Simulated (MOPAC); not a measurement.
Run report: CH3BrGe, frequency calculation (part 1 of 2)

System: CH3BrGe.
Method: PM6-DH+, closed shell, dispersion DH+ (MOPAC 23.2.5).

The geometry was optimised with PM6-DH+.

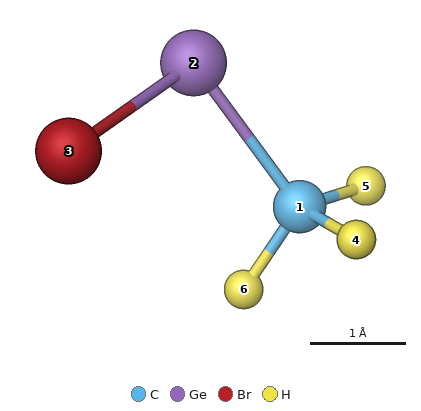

Fig. 1: The input geometry (ball-and-stick view, seen at a tilt; atoms are numbered from 1 in the order of the input). Sticks mark near contacts. Bond lengths as drawn: Br–Ge 2.36 Å, C–Ge 1.93 Å and C–H 1.09 to 1.10 Å.

Input (run.mop)
```
FORCE THERMO PM6-DH+ AUX(PRECISION=9) THREADS=1
CH3BrGe
[CH3][Ge][Br]
C     -0.453443 1     0.416702 1    -0.238704 1
Ge     0.171796 1    -0.351039 1     1.423717 1
Br     1.914216 1    -1.732564 1     0.642590 1
H      0.332879 1     0.978067 1    -0.757305 1
H     -1.294644 1     1.101542 1    -0.098820 1
H     -0.779344 1    -0.348672 1    -0.952993 1
```

Machine: 1 thread of Intel Xeon @ 2.90GHz (Ice Lake), 64 GiB of memory available, shared host.

Run as:
```bash
mopac run.mop
```

The program's output
```
MOPAC v23.2.5
PM6-DH+ CALCULATION RESULTS

 *  PM6-DH+    - CORRECT DISPERSION AND HYDROGEN BOND TERMS USING PM6-DH+
 *  FORCE      - FORCE CALCULATION SPECIFIED
 *  THREADS=1  - MULTI-THREADING NOT USED
 *  AUX        - OUTPUT AUXILIARY INFORMATION
 *  THERMO     - THERMODYNAMIC QUANTITIES TO BE CALCULATED
FORCE THERMO PM6-DH+ AUX(PRECISION=9) THREADS=1
 CH3BrGe
 [CH3][Ge][Br]
   ATOM   CHEMICAL          X               Y               Z
  NUMBER   SYMBOL      (ANGSTROMS)     (ANGSTROMS)     (ANGSTROMS)

     1       C         -0.45344300  *   0.41670200  *  -0.23870400  *
     2      Ge          0.17179600  *  -0.35103900  *   1.42371700  *
     3      Br          1.91421600  *  -1.73256400  *   0.64259000  *
     4       H          0.33287900  *   0.97806700  *  -0.75730500  *
     5       H         -1.29464400  *   1.10154200  *  -0.09882000  *
     6       H         -0.77934400  *  -0.34867200  *  -0.95299300  *

          CARTESIAN COORDINATES

    NO.       ATOM           X           Y           Z

     1         C         -0.4534      0.4167     -0.2387
     2        Ge          0.1718     -0.3510      1.4237
     3        Br          1.9142     -1.7326      0.6426
     4         H          0.3329      0.9781     -0.7573
     5         H         -1.2946      1.1015     -0.0988
     6         H         -0.7793     -0.3487     -0.9530

 "Third-Generation Hydrogen-Bonding Corrections for Semiempirical QM Methods and Force Fields"

           Empirical Formula: C H3 Ge Br  =     6 atoms

      MOLECULAR POINT GROUP   :   Cs

      RHF CALCULATION, NO. OF DOUBLY OCCUPIED LEVELS = 9

          *********************************************
          *                                           *
          *                 WARNING                   *
          *                                           *
          *********************************************

          Dispersion parameters missing for Germanium

          *********************************************
          *                                           *
          *              END OF WARNING               *
          *                                           *
          *********************************************

          HEAT OF FORMATION =      12.439559 KCALS/MOLE

          CARTESIAN COORDINATE DERIVATIVES

   NUMBER  ATOM         X            Y            Z

     1       C      0.001154     0.001035    -0.007395
     2      Ge     -0.002219    -0.000802     0.002903
     3      Br     -0.000428    -0.002425    -0.001946
     4       H     -0.002820    -0.004009     0.001463
     5       H      0.005298     0.005198     0.002158
     6       H     -0.000987     0.001000     0.002815

 DIPOLE           X         Y         Z       TOTAL
 POINT-CHG.     0.172    -4.029     0.002     4.033
 HYBRID        -2.110     1.961     0.001     2.881
 SUM           -1.938    -2.068     0.002     2.834

          GRADIENT NORM =   0.01329

          MOLECULAR WEIGHT =  167.53

          ROTATIONAL CONSTANTS IN CM(-1)

          A =    0.36216036   B =    0.06505988   C =    0.05570978

           PRINCIPAL MOMENTS OF INERTIA IN UNITS OF 10**(-40)*GRAM-CM**2

          A =       77.2938   B =      430.2614   C =      502.4747

          ORIENTATION OF MOLECULE IN FORCE CALCULATION

    NO.       ATOM         X         Y         Z

     1          C      -1.9637   -1.1046   -0.0000
     2         Ge      -0.0287   -1.1046   -0.0000
     3         Br       0.4114    1.2109   -0.0000
     4          H      -2.3779   -0.5941    0.8776
     5          H      -2.3870   -2.1129   -0.0116
     6          H      -2.3790   -0.5732   -0.8645

    FIRST DERIVATIVES WILL BE USED IN THE CALCULATION OF SECOND DERIVATIVES

          ESTIMATED TIME TO COMPLETE CALCULATION =        0.14 SECONDS

    FOR POINT-GROUP Cs   THERE ARE   2 UNIQUE SYMMETRY FUNCTIONS.

 STEP:   1 TIME =     0.00 SECS, INTEGRAL =      0.00 TIME LEFT: 172799.99
 STEP:   2 TIME =     0.00 SECS, INTEGRAL =      0.01 TIME LEFT: 172799.99
 STEP:   3 TIME =     0.00 SECS, INTEGRAL =      0.01 TIME LEFT: 172799.98
 STEP:   4 TIME =     0.00 SECS, INTEGRAL =      0.02 TIME LEFT: 172799.98
 STEP:   5 TIME =     0.00 SECS, INTEGRAL =      0.02 TIME LEFT: 172799.98
 STEP:   6 TIME =     0.00 SECS, INTEGRAL =      0.02 TIME LEFT: 172799.97
 STEP:   7 TIME =     0.00 SECS, INTEGRAL =      0.03 TIME LEFT: 172799.97
 STEP:   8 TIME =     0.00 SECS, INTEGRAL =      0.03 TIME LEFT: 172799.97
 STEP:   9 TIME =     0.00 SECS, INTEGRAL =      0.03 TIME LEFT: 172799.96
 STEP:  10 TIME =     0.00 SECS, INTEGRAL =      0.04 TIME LEFT: 172799.96
 STEP:  11 TIME =     0.00 SECS, INTEGRAL =      0.04 TIME LEFT: 172799.96
 STEP:  12 TIME =     0.00 SECS, INTEGRAL =      0.04 TIME LEFT: 172799.96
 STEP:  13 TIME =     0.00 SECS, INTEGRAL =      0.04 TIME LEFT: 172799.96
 STEP:  14 TIME =     0.00 SECS, INTEGRAL =      0.04 TIME LEFT: 172799.96
 STEP:  15 TIME =     0.00 SECS, INTEGRAL =      0.04 TIME LEFT: 172799.96
 STEP:  16                       INTEGRAL =      0.04 TIME LEFT: 172799.96
 STEP:  17                       INTEGRAL =      0.04 TIME LEFT: 172799.96
 STEP:  18                       INTEGRAL =      0.04 TIME LEFT: 172799.96

(To convert to Hartree/Bohr^2, multiply by (10^(-21) x N x a0^2)/(4.184 x 627.51) =  0.0642)

           FORCE MATRIX IN MILLIDYNES/ANGSTROM

                  C  1      Ge  2      Br  3       H  4       H  5       H  6
 ------------------------------------------------------------------------------
     C    1   9.194475
    Ge    2   1.929475   3.221204
    Br    3   0.188021   1.078926   1.149369
     H    4   3.543332   0.419758   0.019870   4.160589
     H    5   3.578350   0.431974   0.027915   0.437768   4.195672
     H    6   3.543967   0.419977   0.019305   0.450036   0.437533   4.160589

          HEAT OF FORMATION =      12.439559 KCALS/MOLE

          ZERO POINT ENERGY      20.588 KCAL/MOL

           NORMAL COORDINATE ANALYSIS (Total motion = 1 Angstrom)

   Root No.       1         2         3         4         5         6         7         8

                 1 A"      1 A'      2 A'      3 A'      2 A"      4 A'      5 A'      3 A"

                  96.2     140.4     222.0     614.6     707.6     793.1    1206.5    1228.2

           1   -0.0000    0.0286    0.0372    0.2561    0.0000    0.0092    0.0299    0.0000
           2   -0.0000    0.1747    0.0186   -0.0037   -0.0001    0.0687   -0.0505   -0.0000
           3    0.0102   -0.0001    0.0001   -0.0000    0.0655    0.0002    0.0001   -0.0461
           4   -0.0000    0.0319    0.0449   -0.0513    0.0000   -0.0007    0.0006    0.0000
           5    0.0000   -0.0236    0.2880    0.0008    0.0000   -0.0073    0.0006   -0.0000
           6   -0.0075    0.0000   -0.0000    0.0000   -0.0053   -0.0000   -0.0000    0.0001
           7    0.0000   -0.0344   -0.0481   -0.0006   -0.0000   -0.0007    0.0000   -0.0000
           8    0.0000   -0.0135   -0.2620   -0.0007    0.0000    0.0004   -0.0003    0.0000
           9    0.0054    0.0000   -0.0000    0.0000   -0.0004   -0.0000   -0.0000    0.0000
          10   -0.0184    0.0935   -0.0469    0.2476   -0.3779   -0.2141   -0.2007   -0.1209
          11    0.2802    0.2294   -0.0656    0.0192   -0.0353   -0.1000    0.2973   -0.2216
          12   -0.1660    0.0004    0.0055    0.0048   -0.1170   -0.0176   -0.2896    0.0512
          13    0.0000   -0.0993    0.2298    0.1947   -0.0000    0.4294   -0.0019    0.0000
          14   -0.0000    0.2304   -0.0653    0.0065   -0.0000   -0.1295   -0.0180   -0.0000
          15    0.3245    0.0000    0.0001   -0.0000   -0.1343    0.0002    0.0000    0.4387
          16    0.0183    0.0936   -0.0470    0.2477    0.3780   -0.2143   -0.2007    0.1209
          17   -0.2803    0.2292   -0.0655    0.0192    0.0352   -0.0999    0.2973    0.2215
          18   -0.1660   -0.0007   -0.0052   -0.0049   -0.1170    0.0183    0.2897    0.0512

   Root No.       9        10        11        12

                 6 A'      4 A"      7 A'      8 A'

                1255.8    2672.8    2690.6    2773.7

           1   -0.0606    0.0000    0.0010   -0.0248
           2   -0.0176   -0.0000   -0.0497   -0.0021
           3    0.0000   -0.0558    0.0001   -0.0001
           4   -0.0008    0.0000    0.0000   -0.0007
           5   -0.0001   -0.0000   -0.0002   -0.0000
           6   -0.0000   -0.0002   -0.0000    0.0001
           7    0.0000   -0.0000    0.0000   -0.0000
           8    0.0001    0.0000   -0.0000    0.0000
           9    0.0000   -0.0000    0.0000   -0.0001
          10    0.2295   -0.1837   -0.0989    0.1096
          11    0.1805    0.2253    0.0989   -0.1487
          12    0.0112    0.3549    0.2093   -0.2525
          13    0.3166    0.0000    0.1822    0.1272
          14   -0.1529   -0.0000    0.4080    0.3248
          15    0.0000   -0.0264    0.0001   -0.0000
          16    0.2294    0.1837   -0.0990    0.1098
          17    0.1806   -0.2253    0.0989   -0.1488
          18   -0.0110    0.3549   -0.2089    0.2522

           MASS-WEIGHTED COORDINATE ANALYSIS (NORMAL COORDINATES)

   Root No.       1         2         3         4         5         6         7         8

                 1 A"      1 A'      2 A'      3 A'      2 A"      4 A'      5 A'      3 A"

                  96.2     140.4     222.0     614.6     707.6     793.1    1206.5    1228.2

           1   -0.0000    0.1117    0.0374    0.8306    0.0002    0.0520    0.1511    0.0001
           2   -0.0001    0.6824    0.0187   -0.0119   -0.0003    0.3873   -0.2553   -0.0001
           3    0.0615   -0.0003    0.0001   -0.0001    0.3637    0.0014    0.0003   -0.2690
           4   -0.0000    0.3067    0.1107   -0.4091    0.0004   -0.0100    0.0075    0.0001
           5    0.0000   -0.2267    0.7105    0.0064    0.0000   -0.1008    0.0079   -0.0000
           6   -0.1116    0.0001   -0.0001    0.0000   -0.0720   -0.0007   -0.0000    0.0015
           7    0.0000   -0.3468   -0.1245   -0.0050   -0.0005   -0.0108    0.0006   -0.0002
           8    0.0000   -0.1361   -0.6781   -0.0062    0.0002    0.0064   -0.0034    0.0001
           9    0.0840    0.0000   -0.0000    0.0000   -0.0058   -0.0000   -0.0001    0.0003
          10   -0.0322    0.1058   -0.0136    0.2327   -0.6077   -0.3498   -0.2938   -0.2042
          11    0.4910    0.2595   -0.0191    0.0181   -0.0567   -0.1634    0.4353   -0.3743
          12   -0.2908    0.0004    0.0016    0.0045   -0.1881   -0.0288   -0.4239    0.0864
          13    0.0001   -0.1124    0.0668    0.1829   -0.0000    0.7015   -0.0028    0.0001
          14   -0.0001    0.2607   -0.0190    0.0061   -0.0001   -0.2116   -0.0263   -0.0000
          15    0.5686    0.0000    0.0000   -0.0000   -0.2160    0.0003    0.0001    0.7411
          16    0.0321    0.1059   -0.0137    0.2327    0.6078   -0.3501   -0.2938    0.2042
          17   -0.4911    0.2593   -0.0190    0.0181    0.0565   -0.1632    0.4352    0.3742
          18   -0.2908   -0.0008   -0.0015   -0.0046   -0.1882    0.0299    0.4242    0.0865

   Root No.       9        10        11        12

                 6 A'      4 A"      7 A'      8 A'

                1255.8    2672.8    2690.6    2773.7

           1   -0.3577    0.0001    0.0056   -0.1502
           2   -0.1040   -0.0001   -0.2879   -0.0127
           3    0.0003   -0.2843    0.0007   -0.0004
           4   -0.0110    0.0002    0.0003   -0.0102
           5   -0.0014   -0.0000   -0.0024   -0.0006
           6   -0.0005   -0.0030   -0.0004    0.0012
           7    0.0002   -0.0002    0.0005   -0.0004
           8    0.0017    0.0001   -0.0002    0.0001
           9    0.0004   -0.0003    0.0001   -0.0009
          10    0.3924   -0.2712   -0.1658    0.1924
          11    0.3088    0.3326    0.1658   -0.2609
          12    0.0191    0.5240    0.3509   -0.4430
          13    0.5415    0.0000    0.3055    0.2232
          14   -0.2615   -0.0000    0.6840    0.5700
          15    0.0000   -0.0390    0.0002   -0.0000
          16    0.3923    0.2712   -0.1660    0.1926
          17    0.3089   -0.3327    0.1659   -0.2612
          18   -0.0188    0.5240   -0.3503    0.4425

          DESCRIPTION OF VIBRATIONS

 VIBRATION          1    1A"         ATOM PAIR     ENERGY CONTRIBUTION    RADIAL
 FREQUENCY            96.18         C 1 -- H 6         +34.0% (553.3%)      0.2%
 TRANSITION DIPOLE   0.0523         C 1 -- H 4         +34.0% (553.2%)      0.5%
 TRAVEL (Ang.)       0.0000         C 1 -- H 5         +31.7% (534.7%)      0.0%
 REDUCED MASS        0.3359         C 1 -- Ge2          +0.4% ( 57.0%)      0.0%
 EFFECTIVE MASS      3.4402
 FORCE CONSTANT      0.0018

 VIBRATION          2    1A'         ATOM PAIR     ENERGY CONTRIBUTION    RADIAL
 FREQUENCY           140.43         C 1 -- Ge2         +30.0% (450.5%)      4.4%
 TRANSITION DIPOLE   0.2484         C 1 -- H 4         +25.6% (416.0%)     21.1%
 TRAVEL (Ang.)       0.2867         C 1 -- H 6         +25.6% (416.0%)     22.9%
 REDUCED MASS        5.8399         C 1 -- H 5         +18.2% (351.1%)     99.2%
 EFFECTIVE MASS    157.1091
 FORCE CONSTANT      0.0679

 VIBRATION          3    2A'         ATOM PAIR     ENERGY CONTRIBUTION    RADIAL
 FREQUENCY           222.00         Ge2 -- Br3         +67.1% (103.5%)    100.0%
 TRANSITION DIPOLE   5.2383         C 1 -- Ge2         +22.2% ( 59.5%)      1.1%
 TRAVEL (Ang.)       0.0901         C 1 -- H 5          +5.2% ( 28.8%)     23.9%
 REDUCED MASS       37.4559         C 1 -- H 6          +2.8% ( 21.0%)      0.1%
 EFFECTIVE MASS     79.6796
 FORCE CONSTANT      1.0876

 VIBRATION          4    3A'         ATOM PAIR     ENERGY CONTRIBUTION    RADIAL
 FREQUENCY           614.61         C 1 -- Ge2         +32.2% (120.4%)    100.0%
 TRANSITION DIPOLE   1.8485         C 1 -- H 5         +22.6% (100.9%)     13.1%
 TRAVEL (Ang.)       0.1189         C 1 -- H 6         +22.2% (100.0%)     16.7%
 REDUCED MASS        7.7601         C 1 -- H 4         +22.2% (100.0%)     16.5%
 EFFECTIVE MASS     19.6774
 FORCE CONSTANT      1.7271

 VIBRATION          5    2A"         ATOM PAIR     ENERGY CONTRIBUTION    RADIAL
 FREQUENCY           707.58         C 1 -- H 4         +37.1% ( 89.9%)      8.4%
 TRANSITION DIPOLE   0.4260         C 1 -- H 6         +37.1% ( 89.9%)      8.0%
 TRAVEL (Ang.)       0.4164         C 1 -- H 5         +16.6% ( 60.1%)      0.0%
 REDUCED MASS        0.5497         C 1 -- Ge2          +9.2% ( 44.7%)      0.0%
 EFFECTIVE MASS      3.0000
 FORCE CONSTANT      0.1622
```

Run time: the MOPAC run behind this (6 atoms in its input) needed 0.1 s on one thread of Intel Xeon Platinum 8375C (Ice Lake). The machine was shared, so the time is rough.
